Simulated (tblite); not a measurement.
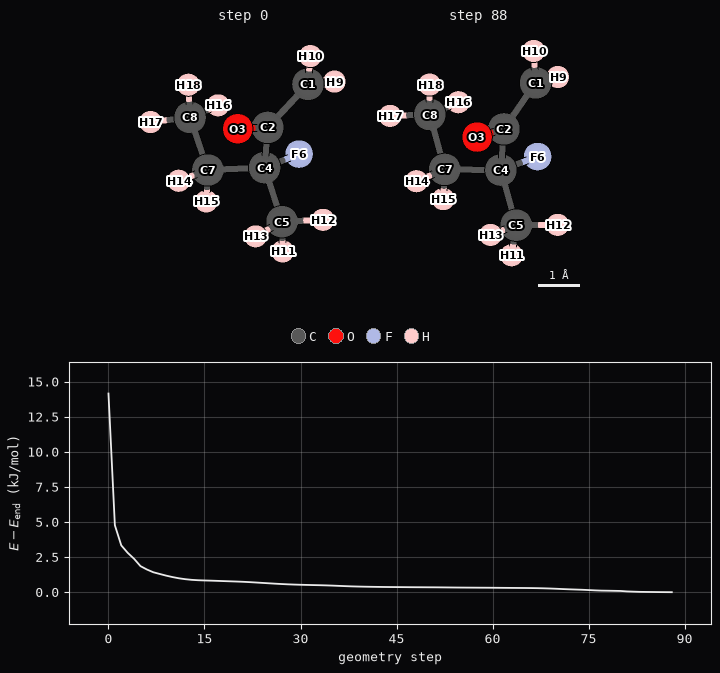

First and last geometry of a relaxation of C6H10FO (multiplicity 2), with the history of the run. A ball-and-stick model, seen from a free direction.

These are results of tblite 0.8.0, GFN2-xTB geometry optimisation, gas phase, not measurements. 

### Read the history and describe the run.

It converged. The atom that moves furthest after the best rigid fit is H10 (0.40 Å). By element the largest moves are H 0.40 Å, O 0.24 Å, C 0.22 Å, F 0.11 Å. Near-neighbour distances that change, for instance: C1–C2 1.475 → 1.409 Å, C4–F6 1.374 → 1.392 Å, C1–H10 1.091 → 1.076 Å, C5–H11 1.102 → 1.087 Å. Bond angles that change, for instance: C1–C2–O3 118.2° → 123.8°, O3–C2–C4 123.4° → 118.4°, C4–C7–H14 110.8° → 107.6°. Over 88 geometry steps the energy falls by 14.2 kJ/mol.

```tsv
step	E − E(0), kJ/mol
0	0.00
1	-9.39
2	-10.82
3	-11.35
4	-11.78
5	-12.30
6	-12.54
7	-12.74
8	-12.86
9	-12.98
10	-13.08
14	-13.31
18	-13.37
22	-13.44
26	-13.55
31	-13.64
35	-13.69
39	-13.76
43	-13.79
47	-13.80
51	-13.81
55	-13.83
59	-13.84
63	-13.85
67	-13.87
72	-13.95
76	-14.03
80	-14.07
84	-14.14
88	-14.16
```

Run time: the GFN2-xTB geometry optimisation behind this (18 atoms in its input) took 0.54 s on one thread of Arm Neoverse V1, with a peak memory of 0.18 GiB. The host was shared with other jobs, which can slow a run.
